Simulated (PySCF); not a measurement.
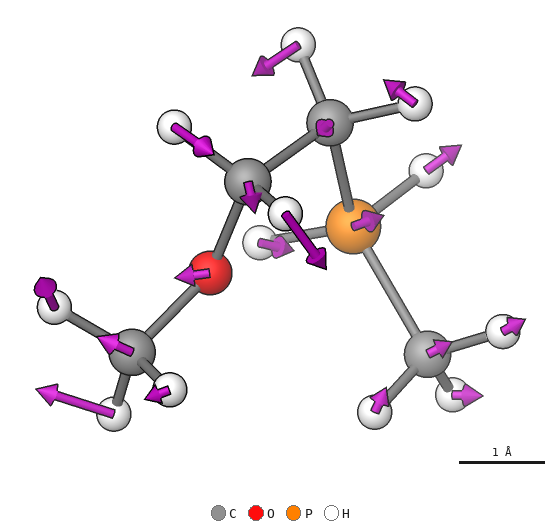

This is a relaxation of C₄H₁₂OP (charge +1). The starting structure is drawn; purple arrows show the displacements, magnified 2 times. The two geometries are superimposed by the best rigid fit.

A ball-and-stick model, seen at a tilt.

The start comes from GFN2-xTB. Its atoms were then displaced at random by about 0.01 Å.

Level of theory: PySCF, PBE0-D3(BJ)/def2-SVP geometry optimisation, gas phase. 

**What did the optimiser do to the structure, and how much energy did it gain?**

The energy falls by 0.303 eV in 11 geometry steps. The largest move after the best rigid fit is that of an H atom, 0.50 Å. By element the largest moves are H 0.50 Å, C 0.25 Å, P 0.23 Å, O 0.22 Å. Some distances before and after: O–P 2.284 → 2.677 Å, C–H 1.056 → 1.104 Å, C–O 1.452 → 1.412 Å, C–P 1.852 → 1.813 Å. Among the angles between lasting bonds that change: C–C–P 103.1° → 109.0°, C–P–H 103.6° → 108.2°, H–P–H 100.9° → 104.9°. Among other motions, groups turn about C–C by about 25°.

Run time: the PBE0-D3(BJ)/def2-SVP geometry optimisation behind this (18 atoms in its input) took 1.7 min on one thread of Arm Neoverse V1, with a peak memory of 0.6 GiB. The host was shared, so the time is rough.
